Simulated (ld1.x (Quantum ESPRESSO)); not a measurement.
# Run report: Co, pseudopotential generation

System: cobalt (Co, Z = 27), core [Ar], reference valence 3d7 4s0 4p0 (an ion of charge +2), valence charge 9.
Method: ultrasoft potential, LDA (PZ), fully relativistic, made with ld1.x (Quantum ESPRESSO) 7.5.

**Input file**
```
 &input
   title='Co', zed=27., rel=2, dft='PZ', iswitch=3,
   config='[Ar] 3d7 4s0 4p0', rel_dist='average',
   nld=5, rlderiv=2.45, eminld=-4.0, emaxld=5.0, deld=0.02
 /
 &inputp
   pseudotype=3, tm=.true., lloc=-1, rcloc=1.20,
   nlcc=.true., new_core_ps=.true., rcore=0.90,
   which_augfun='PSQ', rmatch_augfun_nc=.true.,
   file_pseudopw='Co.UPF', file_wfcaegen='ae.wfc', file_wfcncgen='nc.wfc', file_beta='beta', file_chi='chi', file_wfcusgen='us.wfc'
 /
6
4S  1  0   0.00   0.00  1.60  1.75  0.0
4S  1  0   0.00   0.65  1.60  1.75  0.0
4P  2  1   0.00   0.00  1.75  2.25  0.0
4P  2  1   0.00   2.80  1.75  2.25  0.0
3D  3  2   7.00   0.00  0.70  0.95  0.0
3D  3  2   0.00  -1.55  0.70  0.95  0.0
 &test
   configts(1)='3d7 4s0 4p0'
 /
```

Hardware: 1 CPU thread, shared host.

Run as:
```bash
ld1.x < Co.in > Co.out
```

**Output**
```
     Program LD1 v.7.5
     --------------------------- All-electron run ----------------------------

     Co
     dirac relativistic calculation

     atomic number is 27.00
     dft =PZ   lsd =0 sic =0 latt =0  beta=0.20 tr2=1.0E-14
     Exchange-correlation= PZ
                           (   1   1   0   0   0   0   0)
     mesh =1193 r(mesh) =  99.89935 a.u. xmin = -7.00 dx = 0.01250
     1 Ry =  13.60569312 eV, c = 137.03599908

     n l j   nl                  e(Ry)          e(Ha)          e(eV)
     Spin orbit split results
     1 0 0.5 1S 1( 2.00)      -558.1757      -279.0878     -7594.3668
     2 0 0.5 2S 1( 2.00)       -67.3013       -33.6506      -915.6806
     2 1 0.5 2P 1( 2.00)       -58.6524       -29.3262      -798.0065
     2 1 1.5 2P 1( 4.00)       -57.5652       -28.7826      -783.2148
     3 0 0.5 3S 1( 2.00)        -8.8938        -4.4469      -121.0061
     3 1 0.5 3P 1( 2.00)        -6.3151        -3.1575       -85.9208
     3 1 1.5 3P 1( 4.00)        -6.1784        -3.0892       -84.0608
     3 2 1.5 3D 1( 2.80)        -2.0220        -1.0110       -27.5106
     3 2 2.5 3D 1( 4.20)        -2.0073        -1.0037       -27.3112
     4 0 0.5 4S 1( 0.00)        -1.5518        -0.7759       -21.1130
     4 1 0.5 4P 1( 0.00)        -1.0879        -0.5439       -14.8011
     4 1 1.5 4P 1( 0.00)        -1.0771        -0.5386       -14.6547
     Averaged results
     1 0     1S 1( 2.00)      -558.1757      -279.0878     -7594.3668
     2 0     2S 1( 2.00)       -67.3013       -33.6506      -915.6806
     2 1     2P 1( 6.00)       -57.9276       -28.9638      -788.1454
     3 0     3S 1( 2.00)        -8.8938        -4.4469      -121.0061
     3 1     3P 1( 6.00)        -6.2239        -3.1120       -84.6808
     3 2     3D 1( 7.00)        -2.0132        -1.0066       -27.3910
     4 0     4S 1( 0.00)        -1.5518        -0.7759       -21.1130
     4 1     4P 1( 0.00)        -1.0807        -0.5403       -14.7035

     final scf error:  3.5E-15 reached in  27 iterations

     Etot =   -2779.674463 Ry,   -1389.837232 Ha,  -37819.397727 eV

     Ekin =    2820.227211 Ry,    1410.113605 Ha,   38371.145970 eV
     Encl =   -6635.435096 Ry,   -3317.717548 Ha,  -90279.693657 eV
     Eh   =    1148.563158 Ry,     574.281579 Ha,   15626.997857 eV
     Exc  =    -113.029736 Ry,     -56.514868 Ha,   -1537.847897 eV

     normalization and overlap integrals

     s(1S/1S) =  1.000000  <r> =   0.0563  <r2> =    0.0043  r(max) =   0.0370
     s(2S/2S) =  1.000000  <r> =   0.2558  <r2> =    0.0773  r(max) =   0.2131
     s(2P/2P) =  1.000000  <r> =   0.2231  <r2> =    0.0612  r(max) =   0.1702
     s(2P/2P) =  1.000000  <r> =   0.2262  <r2> =    0.0628  r(max) =   0.1723
     s(3S/3S) =  1.000000  <r> =   0.7758  <r2> =    0.6957  r(max) =   0.6731
     s(3P/3P) =  1.000000  <r> =   0.8107  <r2> =    0.7764  r(max) =   0.6731
     s(3P/3P) =  1.000000  <r> =   0.8206  <r2> =    0.7954  r(max) =   0.6816
     s(3D/3D) =  1.000000  <r> =   1.0175  <r2> =    1.3481  r(max) =   0.6648
     s(3D/3D) =  1.000000  <r> =   1.0229  <r2> =    1.3625  r(max) =   0.6648
     s(4S/4S) =  1.000000  <r> =   2.3924  <r2> =    6.4943  r(max) =   2.0733
     s(4P/4P) =  1.000000  <r> =   2.8434  <r2> =    9.2269  r(max) =   2.4392
     s(4P/4P) =  1.000000  <r> =   2.8681  <r2> =    9.3854  r(max) =   2.4699

     ------------------------ End of All-electron run ------------------------

     --------------------- Generating US pseudopotential ---------------------

      Generating local potential from pseudized AE potential:
      Matching radius rcloc =   1.2000

      Local pseudo, rcloc= 1.196 Estimated cut-off energy=    16.60 Ry

      Computing core charge for nlcc:

       r > 0.91 : true rho core
      Core charge pseudized with two Bessel functions
      Integrated core pseudo-charge :  10.41

     Fully relativistic calculation: |psi|^2

     Wfc 4S LC norm =  0.99994785 SC norm =  0.00004882 missing  0.00000334

     Wfc 4P LC norm =  0.99996174 SC norm =  0.00003789 missing  0.00000037

     Wfc 4P LC norm =  0.99996219 SC norm =  0.00003169 missing  0.00000612

     Wfc 3D LC norm =  0.99977911 SC norm =  0.00022086 missing  0.00000004

     Wfc 3D LC norm =  0.99978085 SC norm =  0.00021851 missing  0.00000064
      Wfc-us  4S rcutus= 1.740  Estimated cut-off energy=    39.62 Ry
      Wfc-us  4S rcutus= 1.740  Estimated cut-off energy=    16.36 Ry
      Wfc-us  4P rcutus= 2.235  Estimated cut-off energy=    14.69 Ry
      Wfc-us  4P rcutus= 2.235  Estimated cut-off energy=    14.65 Ry
      Wfc-us  4P rcutus= 2.235  Estimated cut-off energy=    25.33 Ry
      Wfc-us  4P rcutus= 2.235  Estimated cut-off energy=    25.04 Ry
      Wfc-us  3D rcutus= 0.955  Estimated cut-off energy=   124.27 Ry
      Wfc-us  3D rcutus= 0.955  Estimated cut-off energy=   124.23 Ry
      Wfc-us  3D rcutus= 0.955  Estimated cut-off energy=   125.94 Ry
      Wfc-us  3D rcutus= 0.955  Estimated cut-off energy=   125.83 Ry

     Q pseudized with Bessel functions
     Expected ecutrho=     816.6800 due to l1=  2   l2=  2

 %%%%%%%%%%%%%%%%%%%%%%%%%%%%%%%%%%%%%%%%%%%%%%%%%%%%%%%%%%%%%%%%%%%%%%%%%%%%%%
     Error in routine chargeps (1):
     negative rho
 %%%%%%%%%%%%%%%%%%%%%%%%%%%%%%%%%%%%%%%%%%%%%%%%%%%%%%%%%%%%%%%%%%%%%%%%%%%%%%

     stopping ...
```

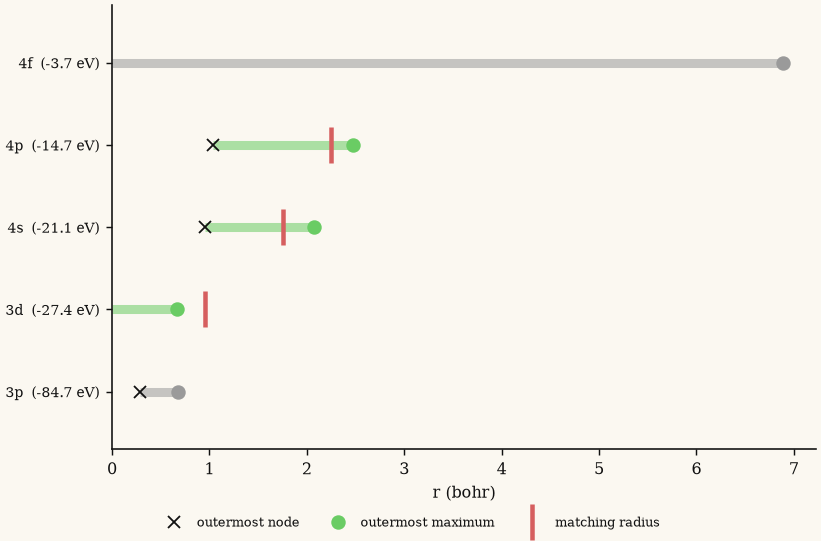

Figure 1. Outer shells of the all-electron reference atom: each bar runs from the outermost node (or the nucleus) to the outermost maximum of u(r); the tick is the radius chosen for the pseudo-wave. Shells without a tick have no pseudo-wave of their own. Levels, nodes and maxima are from ld1.x, scalar-relativistic.

- Radii against the shells: 3d: 0.95 bohr, outside the maximum; 4s: 1.75 bohr, between node and maximum; 4p: 2.25 bohr, between node and maximum.

**Outcome**

```
 quantity                value
  outcome  ended with an error
wall time               0.65 s
```

**What went wrong**

The generator stopped with the message “chargeps: negative rho”. In words: the spherical valence density built from the smooth waves and the augmentation charge turned negative at some radius.
